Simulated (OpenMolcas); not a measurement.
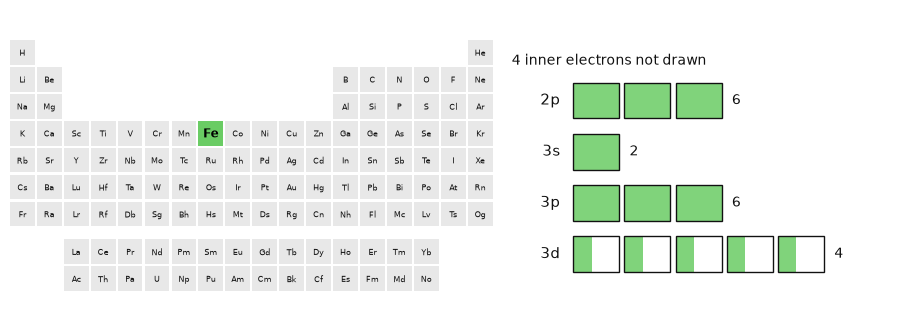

Left, the place of iron in the periodic table; right, the outer shells of the leading configuration of the lowest level: a box for each of the 2l + 1 orbitals, shaded by the share of the shell that is filled, with the electron count at the right.

Multiconfigurational calculation: Fe⁴⁺ complex (part 1 of 2)

- system: Fe⁴⁺ with 4 ligands (Cl; tetrahedron, 2.29 Å), with no charges around it.
- method: state-averaged CASSCF, active space 4 electrons in the shell 3d, basis ANO-RCC-VTZP on the metal and ANO-RCC-VDZP on the ligands, DKH2 scalar Hamiltonian, spin-orbit coupling by RASSI with atomic mean-field integrals (OpenMolcas)

### Input file
```
&GATEWAY
Coord
5

Fe 0.0 0.0 0.0
Cl 1.322132 1.322132 1.322132
Cl 1.322132 -1.322132 -1.322132
Cl -1.322132 1.322132 -1.322132
Cl -1.322132 -1.322132 1.322132
Basis=Fe.ANO-RCC-VTZP,Cl.ANO-RCC-VDZP
Group=NoSym
NoMove
AngMom=0.0 0.0 0.0
AMFI
RICD
&SEWARD
&RASSCF
FileOrb=start.orb
Symmetry=1
Spin=5
nActEl=4 0 0
Inactive=45
Ras2=5
CIRoot=5 5 1
SDav=5
CIMx=300
Iter=150 100
PrWF=0.3
OrbListing=Nothing
MaxOrb=0
LevShft=1.0
>>> COPY $Project.JobIph JOB001
&RASSCF
FileOrb=start.orb
Symmetry=1
Spin=3
nActEl=4 0 0
Inactive=45
Ras2=5
CIRoot=45 45 1
SDav=45
CIMx=300
Iter=150 100
PrWF=0.3
OrbListing=Nothing
MaxOrb=0
LevShft=1.0
>>> COPY $Project.JobIph JOB002
&RASSCF
FileOrb=start.orb
Symmetry=1
Spin=1
nActEl=4 0 0
Inactive=45
Ras2=5
CIRoot=50 50 1
SDav=50
CIMx=300
Iter=150 100
PrWF=0.3
OrbListing=Nothing
MaxOrb=0
LevShft=1.0
>>> COPY $Project.JobIph JOB003
&RASSI
NrOfJobIphs=3 5 45 50
1 2 3 4 5
1 2 3 4 5 6 7 8 9 10 11 12 13 14 15 16 17 18 19 20 21 22 23 24 25 26 27
28 29 30 31 32 33 34 35 36 37 38 39 40 41 42 43 44 45
1 2 3 4 5 6 7 8 9 10 11 12 13 14 15 16 17 18 19 20 21 22 23 24 25 26 27
28 29 30 31 32 33 34 35 36 37 38 39 40 41 42 43 44 45 46 47 48 49 50
IphNames
JOB001
JOB002
JOB003
EJob
SpinOrbit
DIPRint=1.0
SOCoupling=1000.0
Subsets=2
Property=9
'ANGMOM' 1 'ANGMOM' 2 'ANGMOM' 3 'MLTPL  1' 1 'MLTPL  1' 2 'MLTPL  1' 3
'AMFI' 1 'AMFI' 2 'AMFI' 3
SOProperty=3
'ANGMOM' 1 'ANGMOM' 2 'ANGMOM' 3
```

The file start.orb holds starting orbitals from an earlier step. A driver script formed the levels outside the program, from RASSI's spin-orbit matrix and the active-space energies, averaged over the components of each term or state.

Hardware: 1 thread of Arm Neoverse V2, 24 GiB of memory available, shared host.

Run as:
```bash
OMP_NUM_THREADS=1 MOLCAS_MEM=2457 MOLCAS_PROJECT=a pymolcas a.inp > a.log  # once for each step of the input, in one work folder
```

### Output (extracts)
```
--- SEWARD ---
Basis set label: FE.ANO-RCC...6S5P3D2F1G.

      Electronic valence basis set:
      ------------------
      Associated Effective Charge  26.000000 au
      Associated Actual Charge     26.000000 au
      Nuclear Model: Point charge

      Shell  nPrim  nBasis  Cartesian Spherical Contaminant
         s      21       6        X
         p      15       5        X
         d      10       3                 X
         f       6       2                 X
         g       4       1                 X
                  Relativistic Douglas-Kroll-Hess integrals:
                    - DKH order of Hamiltonian: 2
                    - DKH order of Properties : 0
                  Atomic mean-field integrals
--- RASSCF ---
Wave function specifications:
      -----------------------------

      Number of closed shell electrons          90
      Number of electrons in active shells       4
      Max number of holes in RAS1 space          0
      Max nr of electrons in RAS3 space          0
      Number of inactive orbitals               45
      Number of active orbitals                  5
      Number of secondary orbitals              81
      Spin quantum number                      2.0
      State symmetry                             1
Orbital specifications:
      -----------------------

      Symmetry species                           1
                                                 a
      Frozen orbitals                            0
      Inactive orbitals                         45
      Active orbitals                            5
      RAS1 orbitals                              0
      RAS2 orbitals                              5
      RAS3 orbitals                              0
      Secondary orbitals                        81
      Deleted orbitals                           0
      Number of basis functions                131
      Number of CSFs                             5
      Number of root(s) required                 5
      Iter CI   SX   CI       RASSCF       Energy    max ROT     max BLB   max BLB  Level Ln srch  Step   QN
          iter iter root      energy       change     param      element    value   shift minimum  type update
 Nr of preliminary CI iterations:   1
      Total energies have been shifted. Add                -3000.00 au
        1   1   11    0  -113.29147058    0.00E+00  -1.16E-01*   7  68 1 -5.92E-01*  2.08   0.00    SX    NO
        2   1   12    0  -114.21504230   -9.24E-01* -5.13E-02   48  57 1  1.38E-01*  1.66   0.00    SX    NO
        3   1   12    0  -114.59422946   -3.79E-01* -4.66E-02    9  70 1  7.21E-02*  1.39   0.00    SX    NO
        4   1   12    0  -114.78489456   -1.91E-01*  3.79E-02    9  70 1  6.76E-02*  1.16   0.00    SX    NO
        5   1   12    0  -114.86647394   -8.16E-02*  3.87E-02    9  70 1  5.21E-02*  1.01   1.84    QN   YES
        6   1   13    0  -114.90654669   -4.01E-02* -1.85E-02   46  55 1 -2.72E-02*  0.89   1.27    QN   YES
        7   1   13    0  -114.91662521   -1.01E-02*  1.38E-02    9  70 1 -1.45E-02*  0.88   1.69    QN   YES
        8   1   12    0  -114.92182630   -5.20E-03* -7.47E-03   36  52 1 -5.28E-03*  0.87   1.61    QN   YES
        9   1   11    0  -114.92403124   -2.20E-03* -6.80E-03   48  57 1  3.78E-03*  0.87   1.67    QN   YES
       10   1   12    0  -114.92527037   -1.24E-03*  8.49E-03    7  68 1  5.44E-03*  0.87   1.70    QN   YES
        ...
       21   1    8    0  -114.92682167    2.65E-08*  3.91E-05    8  69 1 -4.91E-05   0.86   0.33    LS   YES
       22   1    7    0  -114.92682172   -4.72E-08* -2.18E-05    8  69 1 -3.60E-05   0.86   1.09    QN   YES
       23   1    7    0  -114.92682173   -1.21E-08* -3.27E-05    8  69 1 -2.02E-05   0.86   2.50    LS   YES
       24   1    7    0  -114.92682173    1.54E-09   1.29E-05   48  57 1  2.02E-05   0.86   0.41    QN   YES
      Convergence after 24 iterations
       25   1    7    0  -114.92682174   -7.08E-09   1.29E-05   48  57 1  7.92E-06   0.86   0.41    QN   YES
      Natural orbitals and occupation numbers for root  1
      sym 1:   1.000000   1.000000   1.000000  -0.000000   1.000000
      Natural orbitals and occupation numbers for root  2
      sym 1:   1.000000   1.000000   1.000000   1.000000   0.000000
      Natural orbitals and occupation numbers for root  3
      sym 1:   1.000000   0.000000   1.000000   1.000000   1.000000
::    RASSCF root number  1 Total energy:  -3114.95107380
::    RASSCF root number  2 Total energy:  -3114.95107380
::    RASSCF root number  3 Total energy:  -3114.95107380
::    RASSCF root number  4 Total energy:  -3114.89044365
::    RASSCF root number  5 Total energy:  -3114.89044365
--- RASSCF ---
Wave function specifications:
      -----------------------------

      Number of closed shell electrons          90
      Number of electrons in active shells       4
      Max number of holes in RAS1 space          0
      Max nr of electrons in RAS3 space          0
      Number of inactive orbitals               45
      Number of active orbitals                  5
      Number of secondary orbitals              81
      Spin quantum number                      1.0
      State symmetry                             1
Orbital specifications:
      -----------------------

      Symmetry species                           1
                                                 a
      Frozen orbitals                            0
      Inactive orbitals                         45
      Active orbitals                            5
      RAS1 orbitals                              0
      RAS2 orbitals                              5
      RAS3 orbitals                              0
      Secondary orbitals                        81
      Deleted orbitals                           0
      Number of basis functions                131
      Number of CSFs                            45
      Number of root(s) required                45
      Iter CI   SX   CI       RASSCF       Energy    max ROT     max BLB   max BLB  Level Ln srch  Step   QN
          iter iter root      energy       change     param      element    value   shift minimum  type update
 Nr of preliminary CI iterations:   1
      Total energies have been shifted. Add                -3000.00 au
        1   1   11    0  -114.79800263    0.00E+00  -1.29E-02   48  57 1 -2.42E-02*  0.92   0.00    SX    NO
        2   1   11    0  -114.80051591   -2.51E-03*  8.71E-03   48  57 1 -1.22E-02*  0.91   0.00    SX    NO
        3   1   11    0  -114.80151787   -1.00E-03* -6.38E-03   39  48 1 -8.03E-03*  0.91   0.00    SX    NO
        4   1   11    0  -114.80200294   -4.85E-04* -4.98E-03   39  48 1 -6.26E-03*  0.91   0.00    SX    NO
        5   1   10    0  -114.80225967   -2.57E-04* -7.25E-03   39  48 1 -4.80E-03*  0.90   2.50    LS   YES
        6   1   10    0  -114.80249565   -2.36E-04* -6.61E-03   39  48 1 -2.63E-03*  0.90   1.94    LS   YES
        7   1   10    0  -114.80256773   -7.21E-05*  1.29E-03   37  67 1 -2.08E-03*  0.90   1.03    QN   YES
        8   1    9    0  -114.80259503   -2.73E-05*  3.43E-03   48  57 1  1.66E-03*  0.90   1.78    QN   YES
        9   1    9    0  -114.80262683   -3.18E-05*  1.51E-03   39  48 1 -6.88E-04*  0.90   1.27    QN   YES
       10   1    9    0  -114.80263521   -8.38E-06*  1.92E-03   37  67 1  6.95E-04*  0.90   2.28    LS   YES
        ...
       20   1    7    0  -114.80264881    2.61E-08*  1.01E-04   48  57 1 -4.14E-05   0.90   0.13    LS   YES
       21   1    6    0  -114.80264884   -2.84E-08*  2.36E-05   37  51 1 -2.02E-05   0.90   1.03    QN   YES
       22   1    5    0  -114.80264883    1.10E-08*  1.56E-05   41  52 1 -8.31E-06   0.90   0.06    LS   YES
       23   1    6    0  -114.80264883    1.75E-09   1.60E-05   37  51 1 -1.58E-05   0.90  -0.50    QN   YES
      Convergence after 23 iterations
       24   1    6    0  -114.80264883   -2.35E-09   1.60E-05   41  52 1 -5.09E-06   0.90  -0.50    QN   YES
      Natural orbitals and occupation numbers for root  1
      sym 1:   0.039219   0.734873   1.244098   0.655662   1.326149
      Natural orbitals and occupation numbers for root  2
      sym 1:   0.688162   0.771781   1.302028   0.120098   1.117931
      Natural orbitals and occupation numbers for root  3
      sym 1:   0.928295   0.085751   1.360196   0.577589   1.048169
::    RASSCF root number  1 Total energy:  -3114.86557276
::    RASSCF root number  2 Total energy:  -3114.86557276
::    RASSCF root number  3 Total energy:  -3114.86557276
::    RASSCF root number  4 Total energy:  -3114.86382000
::    RASSCF root number  5 Total energy:  -3114.86382000
::    RASSCF root number  6 Total energy:  -3114.86382000
::    RASSCF root number  7 Total energy:  -3114.86145355
::    RASSCF root number  8 Total energy:  -3114.86145355
::    RASSCF root number  9 Total energy:  -3114.85929341
::    RASSCF root number 10 Total energy:  -3114.85929341
::    RASSCF root number 11 Total energy:  -3114.85929341
::    RASSCF root number 12 Total energy:  -3114.84218471
::    RASSCF root number 13 Total energy:  -3114.84218471
::    RASSCF root number 14 Total energy:  -3114.84218471
::    RASSCF root number 15 Total energy:  -3114.83756116
::    RASSCF root number 16 Total energy:  -3114.83756116
::    RASSCF root number 17 Total energy:  -3114.83756116
::    RASSCF root number 18 Total energy:  -3114.82793227
::    RASSCF root number 19 Total energy:  -3114.82663185
::    RASSCF root number 20 Total energy:  -3114.82663185
::    RASSCF root number 21 Total energy:  -3114.82663185
::    RASSCF root number 22 Total energy:  -3114.82232446
::    RASSCF root number 23 Total energy:  -3114.82232446
::    RASSCF root number 24 Total energy:  -3114.82232446
::    RASSCF root number 25 Total energy:  -3114.81179188
::    RASSCF root number 26 Total energy:  -3114.81179188
::    RASSCF root number 27 Total energy:  -3114.80166251
::    RASSCF root number 28 Total energy:  -3114.80166251
::    RASSCF root number 29 Total energy:  -3114.80166251
::    RASSCF root number 30 Total energy:  -3114.80013918
--- RASSCF ---
Wave function specifications:
      -----------------------------

      Number of closed shell electrons          90
      Number of electrons in active shells       4
      Max number of holes in RAS1 space          0
      Max nr of electrons in RAS3 space          0
      Number of inactive orbitals               45
      Number of active orbitals                  5
      Number of secondary orbitals              81
      Spin quantum number                      0.0
      State symmetry                             1
Orbital specifications:
      -----------------------

      Symmetry species                           1
                                                 a
      Frozen orbitals                            0
      Inactive orbitals                         45
      Active orbitals                            5
      RAS1 orbitals                              0
      RAS2 orbitals                              5
      RAS3 orbitals                              0
      Secondary orbitals                        81
      Deleted orbitals                           0
      Number of basis functions                131
      Number of CSFs                            50
      Number of root(s) required                50
      Iter CI   SX   CI       RASSCF       Energy    max ROT     max BLB   max BLB  Level Ln srch  Step   QN
          iter iter root      energy       change     param      element    value   shift minimum  type update
 Nr of preliminary CI iterations:   1
      Total energies have been shifted. Add                -3000.00 au
        1   1   11    0  -114.74300460    0.00E+00  -7.20E-03   48  57 1 -1.14E-02*  0.90   0.00    SX    NO
        2   1   10    0  -114.74366658   -6.62E-04* -4.85E-03   48  57 1 -6.33E-03*  0.90   0.00    SX    NO
        3   1   10    0  -114.74394250   -2.76E-04* -3.93E-03   39  48 1 -4.98E-03*  0.90   0.00    SX    NO
        4   1   10    0  -114.74408172   -1.39E-04* -2.97E-03   39  48 1 -3.75E-03*  0.89   0.00    SX    NO
        5   1   10    0  -114.74415912   -7.74E-05* -4.38E-03   39  48 1 -3.20E-03*  0.89   2.50    LS   YES
        6   1   10    0  -114.74423394   -7.48E-05* -4.72E-03   39  48 1 -2.37E-03*  0.89   2.10    LS   YES
        7   1   10    0  -114.74426205   -2.81E-05*  2.08E-03   48  57 1  1.99E-03*  0.89   1.02    QN   YES
        8   1    9    0  -114.74427677   -1.47E-05*  1.98E-03   35  49 1  1.46E-03*  0.89   1.16    QN   YES
        9   1    9    0  -114.74429326   -1.65E-05*  2.93E-03   35  49 1  1.18E-03*  0.89   2.50    LS   YES
       10   1    9    0  -114.74430252   -9.26E-06*  7.02E-04   48  57 1 -7.91E-04*  0.89   1.01    QN   YES
       11   1    9    0  -114.74430756   -5.03E-06*  1.05E-03   37  67 1  6.26E-04*  0.89   2.50    LS   YES
       12   1    9    0  -114.74431082   -3.26E-06* -9.52E-04   27  68 1 -7.13E-04*  0.89   1.14    QN   YES
       13   1    8    0  -114.74431291   -2.09E-06* -6.25E-04   37  51 1 -3.22E-04*  0.89   1.66    LS   YES
       14   1    8    0  -114.74431327   -3.68E-07* -8.33E-05   37  51 1 -2.03E-04*  0.89   1.00    QN   YES
       15   1    7    0  -114.74431353   -2.57E-07*  1.25E-04   37  51 1 -1.38E-04*  0.89   2.50    LS   YES
       16   1    7    0  -114.74431360   -6.79E-08* -6.03E-05   48  73 1  1.37E-04*  0.89   0.67    QN   YES
       17   1    6    0  -114.74431365   -5.41E-08* -2.18E-05   37  51 1 -3.99E-05   0.89   1.27    QN   YES
       18   1    5    0  -114.74431366   -6.60E-09  -3.27E-05   37  51 1 -1.93E-05   0.89   2.50    LS   YES
      Convergence after 18 iterations
       19   1    5    0  -114.74431364    1.92E-08* -3.27E-05   48  73 1 -4.91E-05   0.89   2.50    LS   YES
      Natural orbitals and occupation numbers for root  1
      sym 1:   0.049871   0.686413   1.622390   0.349295   1.292030
      Natural orbitals and occupation numbers for root  2
      sym 1:   0.361565   0.672981   1.609141   0.050983   1.305330
      Natural orbitals and occupation numbers for root  3
      sym 1:   0.044231   0.196199   1.141146   0.845640   1.772784
::    RASSCF root number  1 Total energy:  -3114.82828063
::    RASSCF root number  2 Total energy:  -3114.82828063
::    RASSCF root number  3 Total energy:  -3114.82828063
::    RASSCF root number  4 Total energy:  -3114.82393054
::    RASSCF root number  5 Total energy:  -3114.82393054
::    RASSCF root number  6 Total energy:  -3114.82393054
::    RASSCF root number  7 Total energy:  -3114.82016870
::    RASSCF root number  8 Total energy:  -3114.81369722
::    RASSCF root number  9 Total energy:  -3114.81369722
::    RASSCF root number 10 Total energy:  -3114.81146315
::    RASSCF root number 11 Total energy:  -3114.79898368
::    RASSCF root number 12 Total energy:  -3114.79829802
::    RASSCF root number 13 Total energy:  -3114.79829801
::    RASSCF root number 14 Total energy:  -3114.79829801
::    RASSCF root number 15 Total energy:  -3114.79719494
::    RASSCF root number 16 Total energy:  -3114.79719494
::    RASSCF root number 17 Total energy:  -3114.79719493
::    RASSCF root number 18 Total energy:  -3114.77898090
::    RASSCF root number 19 Total energy:  -3114.77898090
::    RASSCF root number 20 Total energy:  -3114.77881669
::    RASSCF root number 21 Total energy:  -3114.77881669
::    RASSCF root number 22 Total energy:  -3114.77881669
::    RASSCF root number 23 Total energy:  -3114.77752787
::    RASSCF root number 24 Total energy:  -3114.77752787
::    RASSCF root number 25 Total energy:  -3114.77752787
::    RASSCF root number 26 Total energy:  -3114.75732570
::    RASSCF root number 27 Total energy:  -3114.75431468
::    RASSCF root number 28 Total energy:  -3114.75431468
::    RASSCF root number 29 Total energy:  -3114.75309384
::    RASSCF root number 30 Total energy:  -3114.74541543
```

(Continued in part 2.) Outcome of the run: converged.

Time and hardware: the OpenMolcas run behind this (5 atoms in its input) took 1.7 min on one thread of Arm Neoverse V2. The machine was shared with other jobs, which can slow a run.
